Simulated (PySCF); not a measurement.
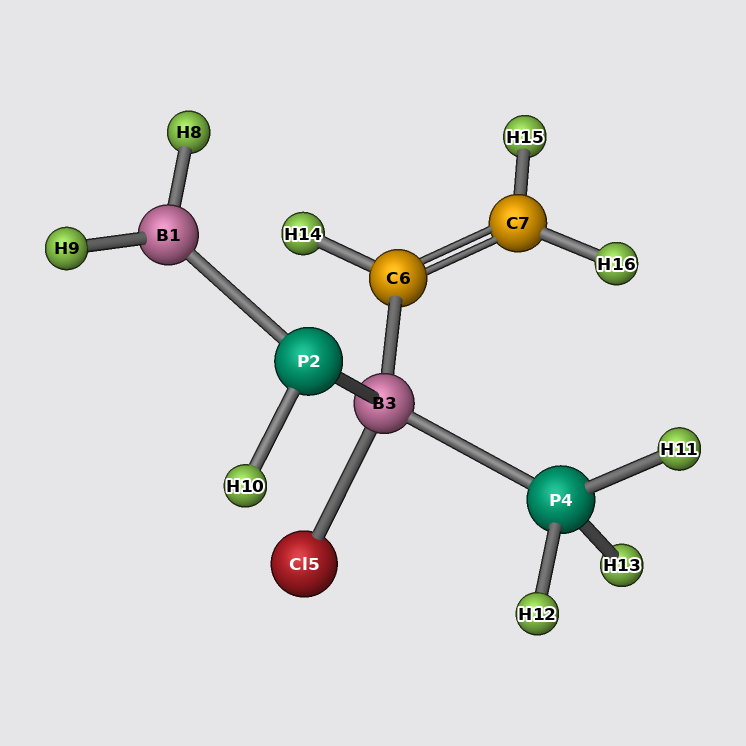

The questions are on isotropic NMR shieldings of the C atoms. Computed geometry: GFN2-xTB optimisation. No frequency run is at hand to confirm it as a minimum. Method: GIAO PBE0/pcSseg-1 NMR shielding, non-relativistic, gas phase (PySCF 2.14.0).

Give the isotropic NMR shieldings of the C atoms atom by atom.

```csv
atom,σ (ppm)
C6,33.4
C7,57.4
```

The geometry is semi-empirical. Around B, P such bond lengths and angles can be off by a tenth of an ångström or more and by several degrees, and values that hang on the shape move with them.

Run time: the PBE0/pcSseg-1 NMR shielding run behind this (16 atoms in its input) took 65 s of wall time on one thread of Arm Neoverse N1, with a peak memory of 0.89 GiB. The host was shared with other jobs, which can slow a run.
